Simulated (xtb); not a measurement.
# Geometry relaxation, with input and output: Sn2F4 (part 1 of 2)

System: Sn2F4 (Sn2(F)4).
Method: GFN2-xTB, GBSA solvent thf (xtb 6.7.1).

The geometry was optimised with GFN2-xTB.

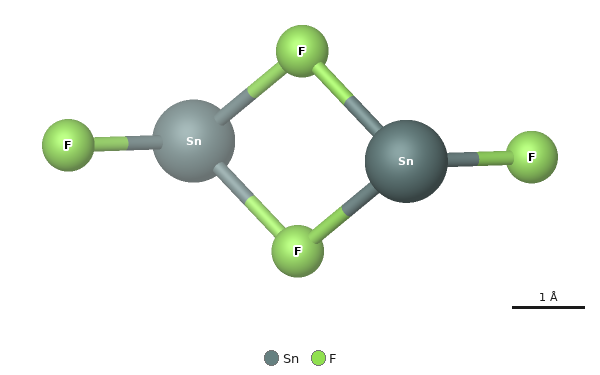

The starting structure (ball-and-stick view, seen at a tilt). Sticks mark near contacts. Bond lengths as drawn: F–Sn 2.08 to 2.39 Å.

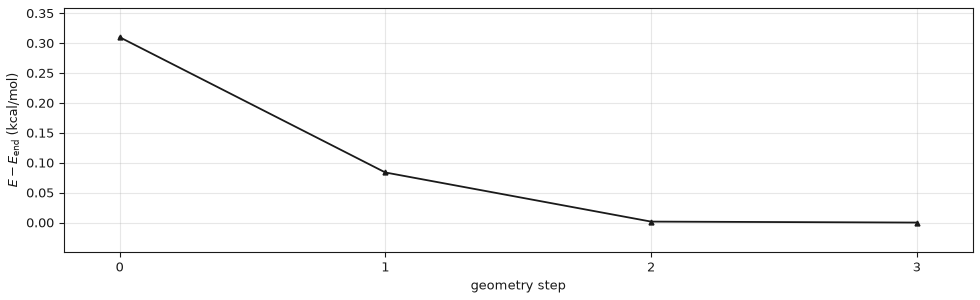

Progress of the relaxation, step by step (steps are counted from 0).

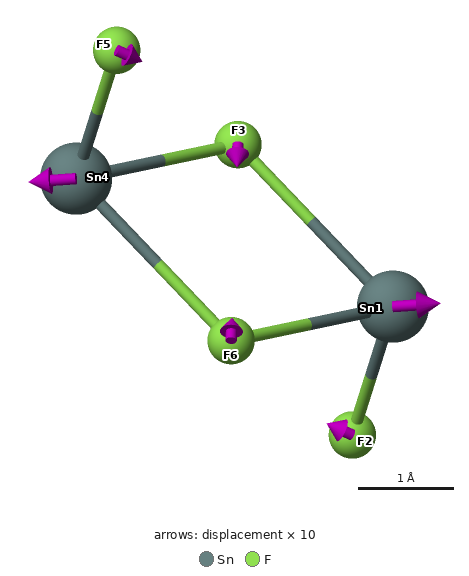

The starting structure with the displacements as pink arrows, magnified 10 times (ball-and-stick view, seen at a tilt). The two geometries are laid on each other by the best rigid fit. Over 3 geometry steps the energy falls by 0.31 kcal/mol. The largest moves after the best rigid fit, 0.052 Å, are those of Sn1 and Sn4. By element the largest moves are Sn 0.052 Å, F 0.031 Å. Among the contacts that change: F3–Sn4 2.391 → 2.407 Å, Sn1–F2 2.078 → 2.090 Å. Among the angles that change: F2–Sn1–F3 104.3° → 101.9°, F3–Sn1–F6 72.0° → 69.7°, Sn1–F3–Sn4 108.0° → 110.3°. (Atoms are counted from 1 in the order of the input.)

The input and output of the run follow.

### Input (struc.xyz)
```
6
start
Sn    -0.055019     0.399095     1.892236
F     -1.931425    -0.145235     2.601177
F      0.481671    -1.288532     0.285679
Sn     0.055105    -0.399045    -1.892212
F      1.931517     0.145067    -2.601261
F     -0.481839     1.288661    -0.285618
```

### File input.inp
```
$chrg 0
$spin 0
$gbsa
   gbsagrid=vtight
$end
```

Command:
```bash
xtb struc.xyz -I input.inp --opt --gbsa thf > xtb.out
```

### The program's output
```
* xtb version 6.7.1
   ID    Z sym.   atoms
    1   50 Sn     1, 4
    2    9 F      2, 3, 5, 6

           -------------------------------------------------
          |                Calculation Setup                |
           -------------------------------------------------

          program call               : xtb struc.xyz -I input.inp --opt --gbsa thf
          coordinate file            : struc.xyz
          omp threads                :                     1

molecular fragmentation (1/2 indicates fragments):
111222
# atoms in fragment 1/2:     3     3
 fragment masses (1/2) :      156.71      156.71
CMA distance (Bohr)    :   6.808
constraining FC (au)   :  0.0500
########################################################################
[WARNING] Please study the warnings concerning your input carefully
-1- readin_getIntValue: could not parse 'vtight'
########################################################################

           -------------------------------------------------
          |                 G F N 2 - x T B                 |
           -------------------------------------------------

      * Hamiltonian:
        H0-scaling (s, p, d)           1.850000    2.230000    2.230000
        zeta-weighting                 0.500000
      * Dispersion:
        s8                             2.700000
        a1                             0.520000
        a2                             5.000000
        s9                             5.000000
      * Repulsion:
        kExp                           1.500000    1.000000
        rExp                           1.000000
      * Coulomb:
        alpha                          2.000000
        third order                    shell-resolved
        anisotropic                    true
        a3                             3.000000
        a5                             4.000000
        cn-shift                       1.200000
        cn-exp                         4.000000
        max-rad                        5.000000

      * Solvation model:               GBSA
        Solvent                        thf
        Parameter file                 internal GFN2-xTB/GBSA
        Dielectric constant                7.6000E+00
        Reference state                gsolv [1 M gas/solution]
        Free energy shift                  3.3994E-03 Eh       2.1331E+00 kcal/mol
        Temperature                        2.9815E+02 K
        Density                            8.8300E-01 kg/L
        Solvent mass                       7.2106E+01 g/mol
        Interaction kernel             Still
        Born radius scaling (c1)           1.5128E+00
        Born radii integrator          GBOBC
        Born offset                        6.0704E-04 a0       1.1471E-03 AA
        H-bond correction              true
        Ion screening                  false
        Surface tension                    1.0000E-05 Eh       1.5569E+01 dyn/cm
        Grid points                               230 per atom

          ...................................................
          :                      SETUP                      :
          :.................................................:
          :  # basis functions                  36          :
          :  # atomic orbitals                  34          :
          :  # shells                           14          :
          :  # electrons                        36          :
          :  max. iterations                   250          :
          :  Hamiltonian                  GFN2-xTB          :
          :  restarted?                      false          :
          :  GBSA solvation                   true          :
          :  PC potential                    false          :
          :  electronic temp.          300.0000000     K    :
          :  accuracy                    1.0000000          :
          :  -> integral cutoff          0.2500000E+02      :
          :  -> integral neglect         0.1000000E-07      :
          :  -> SCF convergence          0.1000000E-05 Eh   :
          :  -> wf. convergence          0.1000000E-03 e    :
          :  Broyden damping             0.4000000          :
          :  net charge                          0          :
          :  unpaired electrons                  0          :
          ...................................................

 iter      E             dE          RMSdq      gap      omega  full diag
   1    -22.6639744 -0.226640E+02  0.305E+01    2.64       0.0  T
   2    -23.0692886 -0.405314E+00  0.114E+01    8.19       1.0  T
   3    -23.4471714 -0.377883E+00  0.960E+00    4.88       1.0  T
   4    -23.2604766  0.186695E+00  0.119E+01    4.03       1.0  T
   5    -23.4571481 -0.196671E+00  0.159E+00    5.54       1.0  T
   6    -23.4563908  0.757235E-03  0.678E-01    5.61       1.0  T
   7    -23.4572938 -0.903009E-03  0.272E-01    5.52       1.0  T
   8    -23.4573646 -0.707584E-04  0.149E-01    5.51       1.0  T
   9    -23.4573947 -0.300566E-04  0.481E-02    5.49       1.0  T
  10    -23.4573965 -0.186528E-05  0.237E-02    5.48       1.7  T
  11    -23.4573965 -0.207609E-08  0.142E-02    5.48       2.9  T
  12    -23.4573967 -0.169879E-06  0.864E-03    5.48       4.7  T
  13    -23.4573968 -0.116164E-06  0.131E-03    5.48      31.1  T
  14    -23.4573968 -0.278238E-08  0.158E-04    5.48     258.9  T
  15    -23.4573968 -0.296581E-10  0.672E-06    5.48    6077.3  T

   *** convergence criteria satisfied after 15 iterations ***

         #    Occupation            Energy/Eh            Energy/eV
      -------------------------------------------------------------
         1        2.0000           -0.9481132             -25.7995
       ...           ...                  ...                  ...
        12        2.0000           -0.4944702             -13.4552
        13        2.0000           -0.4930861             -13.4176
        14        2.0000           -0.4896323             -13.3236
        15        2.0000           -0.4887813             -13.3004
        16        2.0000           -0.4880987             -13.2818
        17        2.0000           -0.4820975             -13.1185
        18        2.0000           -0.4799001             -13.0587 (HOMO)
        19                         -0.2784258              -7.5764 (LUMO)
        20                         -0.2734406              -7.4407
        21                         -0.2491316              -6.7792
        22                         -0.2457967              -6.6885
        23                         -0.2312535              -6.2927
       ...                                ...                  ...
        34                          0.2241451               6.0993
      -------------------------------------------------------------
                  HL-Gap            0.2014743 Eh            5.4824 eV
             Fermi-level           -0.3791630 Eh          -10.3175 eV

 SCC (total)                   0 d,  0 h,  0 min,  0.021 sec
 SCC setup                      ...        0 min,  0.000 sec (  1.909%)
 Dispersion                     ...        0 min,  0.000 sec (  0.247%)
 classical contributions        ...        0 min,  0.000 sec (  0.114%)
 integral evaluation            ...        0 min,  0.003 sec ( 13.251%)
 iterations                     ...        0 min,  0.012 sec ( 60.278%)
 molecular gradient             ...        0 min,  0.005 sec ( 22.723%)
 printout                       ...        0 min,  0.000 sec (  1.208%)

         :::::::::::::::::::::::::::::::::::::::::::::::::::::
         ::                     SUMMARY                     ::
         :::::::::::::::::::::::::::::::::::::::::::::::::::::
         :: total energy             -23.456646280993 Eh    ::
         :: total w/o Gsasa/hb       -23.451206340964 Eh    ::
         :: gradient norm              0.008280634215 Eh/a0 ::
         :: HOMO-LUMO gap              5.482395623370 eV    ::
         ::.................................................::
         :: SCC energy               -23.457397278616 Eh    ::
         :: -> isotropic ES            0.006722105868 Eh    ::
         :: -> anisotropic ES          0.007823506568 Eh    ::
         :: -> anisotropic XC         -0.001801710774 Eh    ::
         :: -> dispersion             -0.004646068664 Eh    ::
         :: -> Gsolv                  -0.013860017113 Eh    ::
         ::    -> Gelec               -0.008420077084 Eh    ::
         ::    -> Gsasa               -0.008839305086 Eh    ::
         ::    -> Ghb                  0.000000000000 Eh    ::
         ::    -> Gshift               0.003399365057 Eh    ::
         :: repulsion energy           0.000750997623 Eh    ::
         :: add. restraining           0.000000000000 Eh    ::
         :: total charge               0.000000000000 e     ::
         :::::::::::::::::::::::::::::::::::::::::::::::::::::

      -----------------------------------------------------------
     |                   =====================                   |
     |                        A N C O P T                        |
     |                   =====================                   |
     |               Approximate Normal Coordinate               |
     |                Rational Function Optimizer                |
      -----------------------------------------------------------
      -----------------------------------------------------------
     |                   =====================                   |
     |                        A N C O P T                        |
     |                   =====================                   |
     |               Approximate Normal Coordinate               |
     |                Rational Function Optimizer                |
      -----------------------------------------------------------

          ...................................................
          :                      SETUP                      :
          :.................................................:
          :   optimization level            normal          :
          :   max. optcycles                   200          :
          :   ANC micro-cycles                  20          :
          :   degrees of freedom                12          :
          :.................................................:
          :   RF solver                   davidson          :
          :   write xtbopt.log                true          :
          :   linear?                        false          :
          :   energy convergence         0.5000000E-05 Eh   :
          :   grad. convergence          0.1000000E-02 Eh/α :
          :   maxmium RF displ.          1.0000000          :
          :   Hlow (freq-cutoff)         0.1000000E-01      :
          :   Hmax (freq-cutoff)         5.0000000          :
          :   S6 in model hess.         20.0000000          :
          ...................................................

generating ANC from exact Hessian ...
Using Lindh-Hessian (1995)
 Shifting diagonal of input Hessian by    9.6851932294070853E-003
 Lowest  eigenvalues of input Hessian
    0.000000    0.000000    0.000000    0.000000    0.000000    0.000000
    0.010000    0.010091    0.010530    0.010860    0.011936    0.014783
    0.061237    0.082185    0.083639    0.102531    0.285681    0.286288
 Highest eigenvalues
    0.061237    0.082185    0.083639    0.102531    0.285681    0.286288

........................................................................
.............................. CYCLE    1 ..............................
........................................................................

 iter      E             dE          RMSdq      gap      omega  full diag
   1    -23.4573968 -0.234574E+02  0.121E-06    5.48       0.0  T
   2    -23.4573968  0.355271E-14  0.111E-06    5.48   36919.5  T
   3    -23.4573968  0.106581E-13  0.489E-07    5.48   83482.0  T
     SCC iter.                  ...        0 min,  0.003 sec
     gradient                   ...        0 min,  0.005 sec
 * total energy  :   -23.4566463 Eh     change       -0.3907985E-13 Eh
   gradient norm :     0.0082760 Eh/α   predicted     0.0000000E+00 (-100.00%)
   displ. norm   :     0.2557919 α      lambda       -0.1421550E-02
   maximum displ.:     0.2179359 α      in ANC's #6, #3, #9, ...

........................................................................
.............................. CYCLE    2 ..............................
........................................................................

 iter      E             dE          RMSdq      gap      omega  full diag
   1    -23.4576232 -0.234576E+02  0.242E+00    5.43       0.0  T
   2    -23.4576386 -0.154355E-04  0.153E+00    5.40       1.0  T
   3    -23.4573622  0.276359E-03  0.517E-01    5.48       1.0  T
   4    -23.4576081 -0.245806E-03  0.247E-01    5.44       1.0  T
   5    -23.4576589 -0.508708E-04  0.418E-02    5.41       1.0  T
   6    -23.4576600 -0.108475E-05  0.791E-03    5.41       5.2  T
   7    -23.4576601 -0.501837E-07  0.651E-04    5.41      62.7  T
   8    -23.4576601 -0.392752E-10  0.316E-04    5.41     129.2  T
     SCC iter.                  ...        0 min,  0.006 sec
     gradient                   ...        0 min,  0.005 sec
 * total energy  :   -23.4570068 Eh     change       -0.3605445E-03 Eh
   gradient norm :     0.0038257 Eh/α   predicted    -0.7572792E-03 ( 110.04%)
   displ. norm   :     0.0929573 α      lambda       -0.2746288E-03
   maximum displ.:     0.0877489 α      in ANC's #6, #9, #3, ...
```

The xtb run behind this (6 atoms in its input) took 0.16 s of wall time on one thread of Intel Xeon at 2.5 GHz (Skylake/Cascade Lake). The host was shared with other jobs.
